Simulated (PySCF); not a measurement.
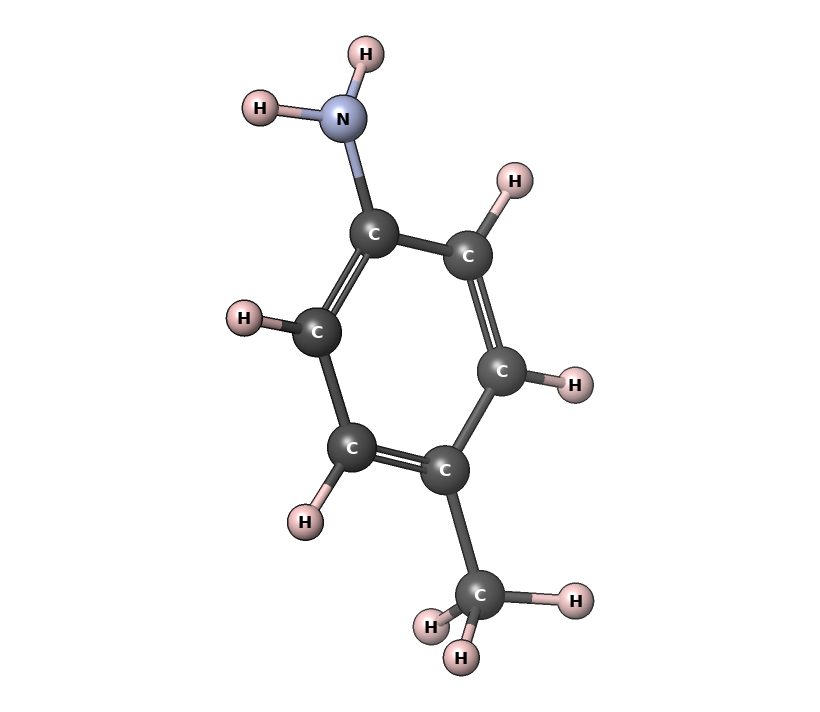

Simulated data, not a measurement (program: PySCF).

Identify the structure.

Formula C₇H₉N. Its SMILES string is `Cc1ccc(N)cc1`. Independent rings (smallest set): 1 of 6 members, 1 of them aromatic. Coordination, clear cases only: 1 C tetrahedral; 6 C trigonal planar.

Cost: the PBE0-D3(BJ)/def2-SVP geometry optimisation behind this (17 atoms in its input) took 81 s on one thread (processor not recorded).
